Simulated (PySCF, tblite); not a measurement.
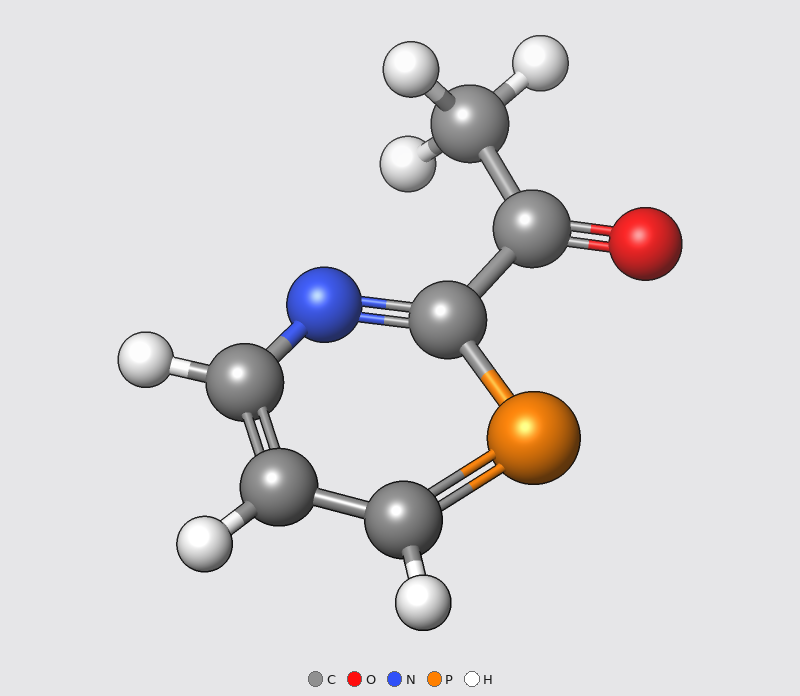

Rendered structure (ball-and-stick style).

Computed geometry: GFN2-xTB optimisation. A GFN2-xTB frequency run at this geometry shows a minimum.

Which formula does it have?

Answer. C6H6NOP, 15 atoms: 6 carbon, 6 hydrogen, 1 nitrogen, 1 oxygen and 1 phosphorus.

How many bonds of each kind are drawn?

Answer. 6 C–H, 4 C–C, 2 C–N, 2 C–P, 1 C–O.

What is the point group of this geometry?

Answer. Cs.

Write the SMILES.

Answer. CC(=O)c1ncccp1

The parts below concern this one geometry. Atoms keep their numbers from picture to picture.

**NMR shielding**

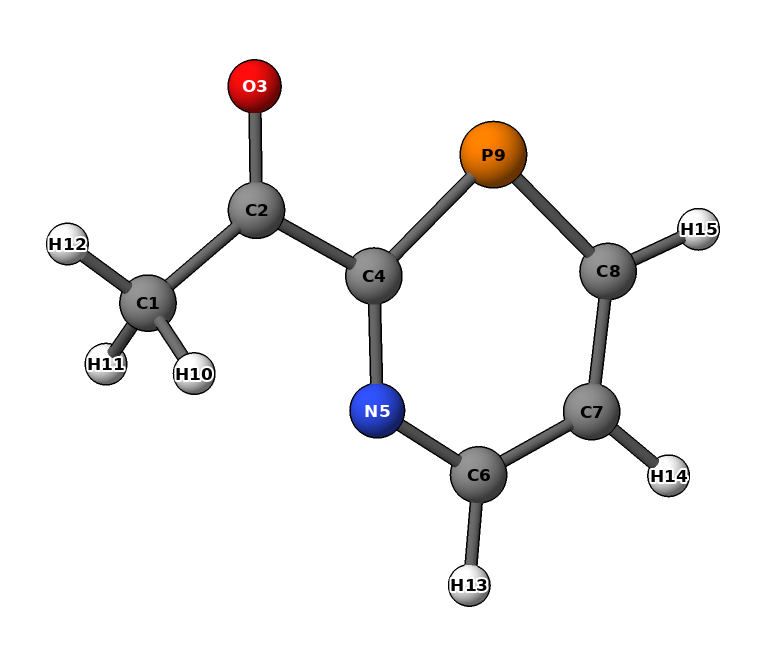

The questions are on isotropic NMR shieldings of the C atoms. A GFN2-xTB frequency run at this geometry shows a minimum. Level of theory: GIAO PBE0/pcSseg-1 NMR shielding, non-relativistic, gas phase (PySCF 2.14.0).

Which C atom is the most shielded (lowest chemical shift)?

Answer. C1 (160.2 ppm).

Which C atom is the least shielded (highest chemical shift)?

Answer. C2 (−19.7 ppm).

How wide is the range of C shifts?

Answer. 179.9 ppm.

List the isotropic NMR shieldings of the C atoms.

```
atom  σ (ppm)
  C1    160.2
  C2    −19.7
  C4    −10.9
  C6     36.4
  C7     57.1
  C8      6.8
```

**Electronic properties**

A GFN2-xTB frequency run at this geometry shows a minimum. Properties computed with PBE0/pcSseg-1, gas phase (PySCF 2.14.0).

Computed properties:

- dipole moment: 3.82 D
- HOMO energy (Kohn–Sham orbital): −7.01 eV
- LUMO energy (Kohn–Sham orbital): −2.53 eV
- HOMO–LUMO gap: 4.48 eV

**Ring current**

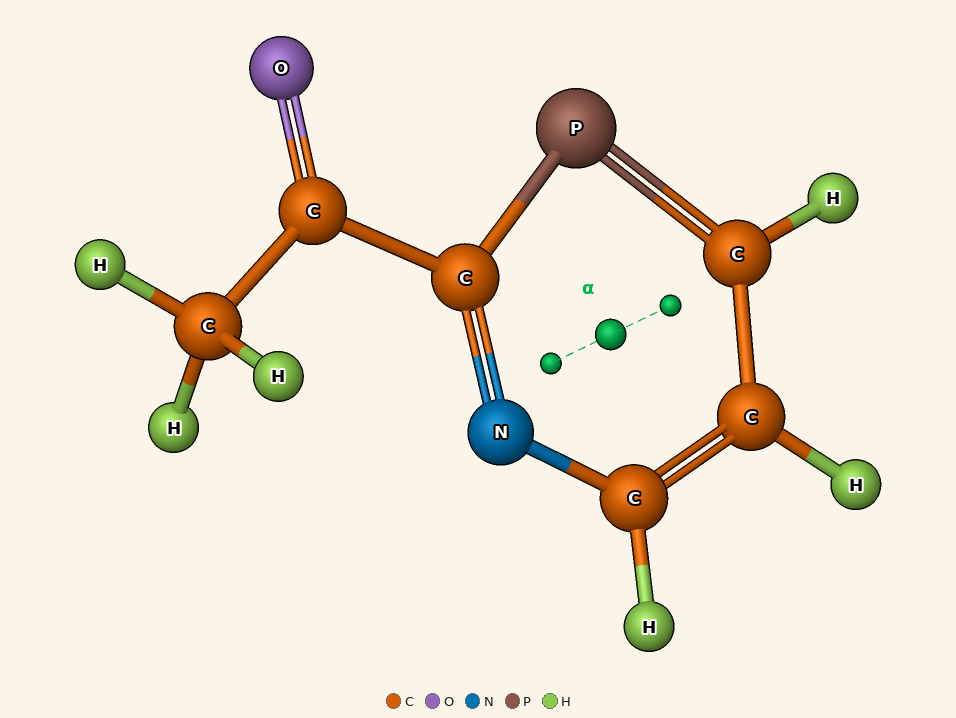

The small points mark where nucleus-independent chemical shifts (NICS) were computed: at the centre of each lettered ring and 1 Å above and below it. A GFN2-xTB frequency run at this geometry shows a minimum. Level of theory: GIAO PBE0/pcSseg-1 NMR shielding, non-relativistic, gas phase (PySCF 2.14.0).

Give NICS(0), NICS(1) and the out-of-plane component NICS(1)zz for each ring (means of the two sides).

```tsv
ring	members	NICS(0)	NICS(1)	NICS(1)zz
α	C4NP	−6.1	−10.4	−25.1
```

Values in ppm.

What do the values say about the ring currents?

Answer. Ring α: diatropic, as in an aromatic ring. NICS is one index among several.

The geometry is semi-empirical. Around P such bond lengths and angles can be off by a tenth of an ångström or more and by several degrees, and values that hang on the shape move with them.

Run time: one of the runs behind this, the PBE0/pcSseg-1 NMR shielding run (15 atoms in its input), took 61 s (wall time) on one thread (processor not recorded).
